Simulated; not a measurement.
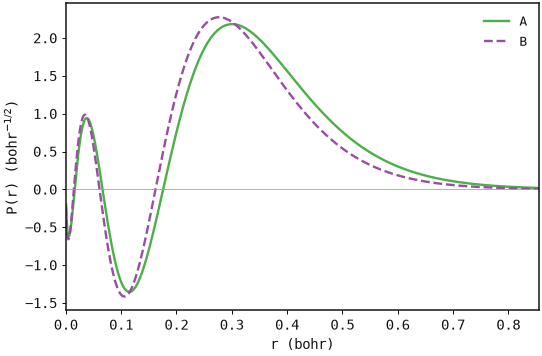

Two nuclei with the same 40 electrons, [Kr] 4d4 (open shells shared over both j by 2j + 1), were computed: Am⁵⁵⁺; Th⁵⁰⁺. Method: Dirac Kohn-Sham, PBEsol, spin-unpolarised, spherical densities, finite nucleus; computed with the in-house radial solver.

The plot shows P(r) = r R(r) of the 4s orbital in both runs (large components where relativistic).

Assign A and B.

Answer. A is Th⁵⁰⁺ (⟨r⟩ = 0.305 bohr, eigenvalue −3461 eV); B is Am⁵⁵⁺ (⟨r⟩ = 0.281 bohr, eigenvalue −4125 eV). The larger nuclear charge pulls the orbital in.

Timing: two timed runs behind this took 0.1 s of wall time each, on one thread (processor not recorded).
